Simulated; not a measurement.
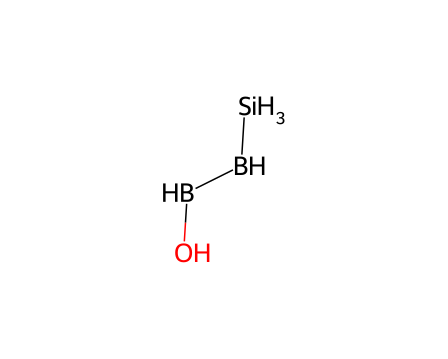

**Give its SMILES.**

OBB[SiH3]

**Give the formula, hydrogens included.**

B2H6OSi.

**An optimisation with PBE0-D4/def2-TZVP gave a structure of which point group?**

C1. Other conformers may differ.

The parts below concern this one geometry. Atoms keep their numbers from picture to picture. The computed structure is the end point of a PBE0-D4/def2-TZVP optimisation.

**Geometry**

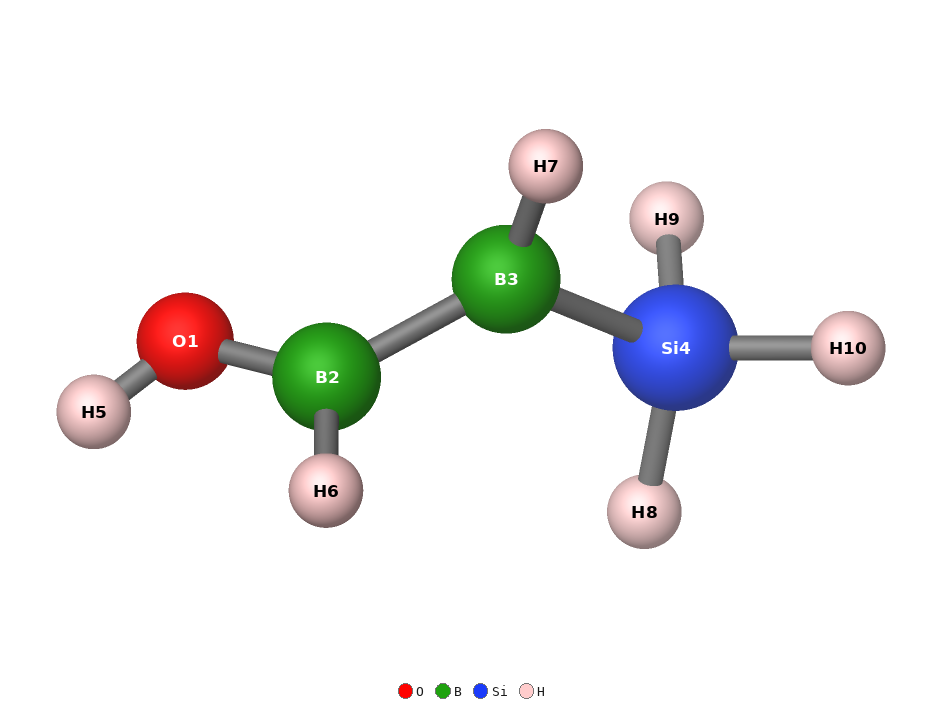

Atoms carry their numbers in the input.

Which atoms are bonded, and how long are the bonds?

| bond | length (Å) | order |
| --- | --- | --- |
| O1–B2 | 1.357 | single |
| O1–H5 | 0.960 | single |
| B2–B3 | 1.661 | single |
| B2–H6 | 1.215 | single |
| B3–Si4 | 2.012 | single |
| B3–H7 | 1.200 | single |
| Si4–H8 | 1.489 | single |
| Si4–H9 | 1.495 | single |
| Si4–H10 | 1.490 | single |

**Vibrations**

Harmonic vibrations computed with RKS PBE0-D4/def2-TZVP at a stationary point of the same level.

**List the wavenumbers.**

24 modes: 60, 100, 173, 246, 428, 498, 520, 681, 733, 775, 879, 896, 922, 950, 975, 992, 1178, 1395, 2185, 2206, 2215, 2474, 2599, 3874 cm⁻¹.

**Electronic properties**

Properties computed with RKS B3LYP-D4/def2-TZVPP.

Computed properties:

- dipole moment: 1.71 D
- HOMO energy (Kohn–Sham orbital): −7.50 eV
- LUMO energy (Kohn–Sham orbital): −2.46 eV
- HOMO–LUMO gap: 5.05 eV
- dispersion correction: −25.0 kJ/mol

**Charges**

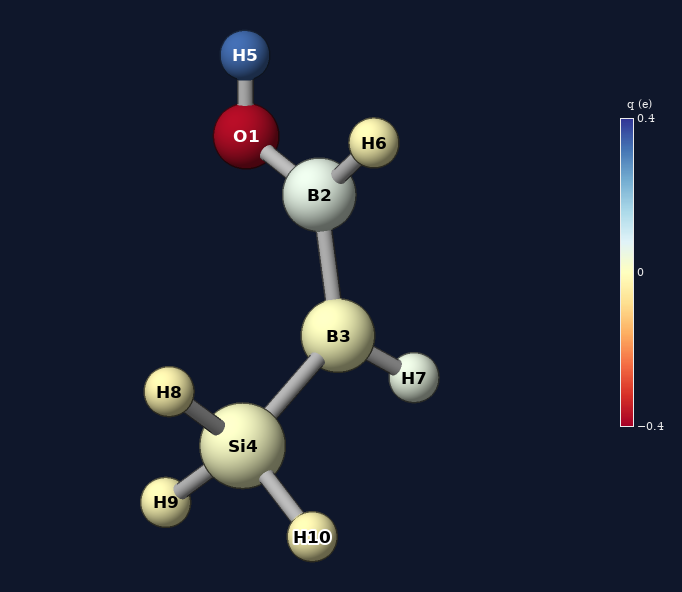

Atoms are coloured by their Mulliken charges. Properties computed with RKS PBE0-D4/def2-TZVP.

**Which atom carries the highest charge (most positive or least negative)?**

H5 (0.33 e).

**And the lowest?**

O1 (−0.38 e).

Give the Mulliken charges atom by atom.

| atom | value (e) |
| --- | --- |
| O1 | −0.38 |
| B2 | 0.06 |
| B3 | 0.00 |
| Si4 | 0.01 |
| H5 | 0.33 |
| H6 | −0.02 |
| H7 | 0.05 |
| H8 | −0.02 |
| H9 | −0.02 |
| H10 | −0.02 |

Mulliken values depend strongly on the basis set and can even reverse the polarity of a bond.

Wall time of the runs with 10 atoms in the input: B3LYP-D4/def2-TZVPP single point, 5 s; PBE0-D4/def2-TZVP relaxation, 1.9 min; PBE0-D4/def2-TZVP vibrational analysis, 2.2 min. They ran on 2 threads of Arm Neoverse V1. Launch command: `dft run in.yaml --threads 2 --pin off --events-out ev --progress --plain --max-ram 4352MiB`. This isn't a like-for-like benchmark. The hosts were shared with other jobs. The program was a development build.
